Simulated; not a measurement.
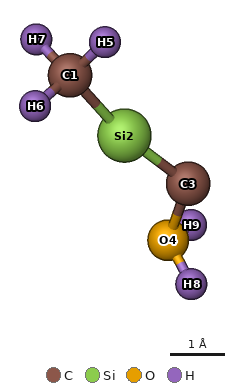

This is the input geometry for a relaxation of C2H5OSi (charge +1). The picture is a ball-and-stick view, seen from a free direction.

The run was meant to prepare an end point of a later path (inversion) calculation, from a guessed geometry; whether the relaxed structure still is that end point isn't judged here.

Level of theory: RKS PBE0/def2-SVP.

The input:
```yaml
crystal:
  periodic: [false, false, false]
  atoms:
    - { symbol: C, position_ang: [0.0661, 1.69191, -1.29607] }
    - { symbol: Si, position_ang: [0.0242, 0.11471, -0.29837] }
    - { symbol: C, position_ang: [0.02061, -1.48884, 0.34265] }
    - { symbol: O, position_ang: [-0.11653, -1.76378, 1.8202] }
    - { symbol: H, position_ang: [0.20372, 1.46971, -2.35746] }
    - { symbol: H, position_ang: [0.89067, 2.33943, -0.98007] }
    - { symbol: H, position_ang: [-0.8671, 2.25477, -1.18993] }
    - { symbol: H, position_ang: [0.67927, -2.27772, 2.05988] }
    - { symbol: H, position_ang: [-0.90093, -2.34019, 1.89917] }
total_charge: 1
basis:
  gaussian: { orbitals: def2-SVP }
hamiltonian:
  xc: pbe0
relax:
  f_tol: 0.015
  max_steps: 40
```

Run as
```bash
dft run input.yaml --threads 1 --pin off --max-ram 2048MiB --backend cpu --events-out ev --progress --plain --runs-dir out
```

What does the optimiser find from here?

Over 9 accepted moves (11 points after the start) the energy falls by 16.8 kcal/mol. Largest force component: 2.2 eV/Å at the start, 0.0099 eV/Å at the end. The line search rejected the trial steps at points 7, 10 of the run, counted from 0. The atom that moves furthest after the best rigid fit is Si2 (0.85 Å). Largest moves by element: Si 0.85 Å, C 0.63 Å, H 0.60 Å, O 0.27 Å. Near-neighbour distances that change, for instance: C3–O4 1.509 → 1.388 Å, Si2–C3 1.727 → 1.648 Å, C1–Si2 1.867 → 1.859 Å, C1–H5 1.093 → 1.099 Å. Bond angles that change, for instance: C1–Si2–C3 169.4° → 131.7°, Si2–C3–O4 122.2° → 147.0°, C3–O4–H8 105.2° → 117.5°.

History of the run:

```csv
step,"E − E(0), kcal/mol","largest force component, eV/Å",note
0,0.00,2.1831,
1,-6.64,1.3944,
2,-11.63,1.3711,
3,-11.66,2.5256,
4,-15.71,0.6634,
5,-16.36,0.4090,
6,-16.69,0.2305,
7,-16.51,0.2985,rejected
8,-16.82,0.1280,
9,-16.83,0.0476,
10,-16.83,0.0220,rejected
11,-16.83,0.0099,
```

Final geometry:

```xyz
9

C     0.0671    1.6302   -1.2727
Si   -0.0506    0.6837    0.3235
C    -0.0297   -0.9326    0.6427
O    -0.0885   -1.9289    1.6071
H     0.2033    0.9235   -2.1034
H     0.9191    2.3241   -1.2169
H    -0.8567    2.2114   -1.4128
H     0.7342   -2.4300    1.7925
H    -0.8984   -2.4814    1.6400
```

After the run, drawn alike:

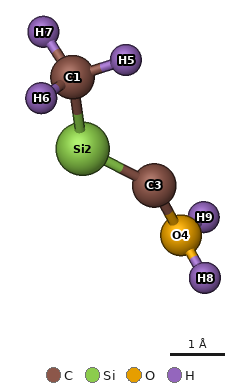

Cost: the PBE0/def2-SVP relaxation behind this (9 atoms in its input) took 31 s of wall time on one thread of Arm Neoverse V2. The host was shared with other jobs. The program was a development build.
